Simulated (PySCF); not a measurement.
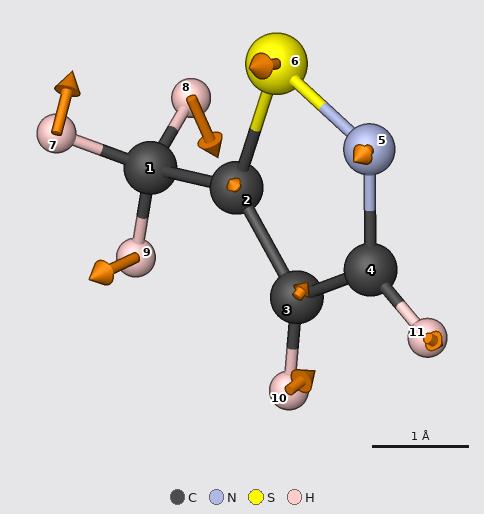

A relaxation of C4H5NS. The starting structure is drawn; orange arrows show the displacements, 5 times their true length. The two geometries are superimposed by the best rigid fit.

A ball-and-stick model, seen from a free direction.

The start comes from MMFF94s.

These are results of PySCF 2.14.0, density-fitted response routines, PBE0-D3(BJ)/def2-SVP geometry optimisation, gas phase, not measurements. 

Describe the change and its energy.

Answer. After 6 geometry steps the energy has fallen by 2.23 kJ/mol. The largest force component goes from 0.92 to 0.011 eV/Å. The atom that moves furthest after the best rigid fit is H8 (0.16 Å). By element the largest moves are H 0.16 Å, S 0.10 Å, N 0.06 Å, C 0.04 Å. Among the contacts that change: C4–N5 1.330 → 1.312 Å, C2–S6 1.713 → 1.722 Å, C3–H10 1.082 → 1.091 Å, C1–C2 1.483 → 1.491 Å. Among the angles between lasting bonds that change: C1–C2–S6 121.2° → 123.3°.

Time and hardware: the PBE0-D3(BJ)/def2-SVP geometry optimisation behind this (11 atoms in its input) needed 30 s (wall time) on one thread (processor not recorded).
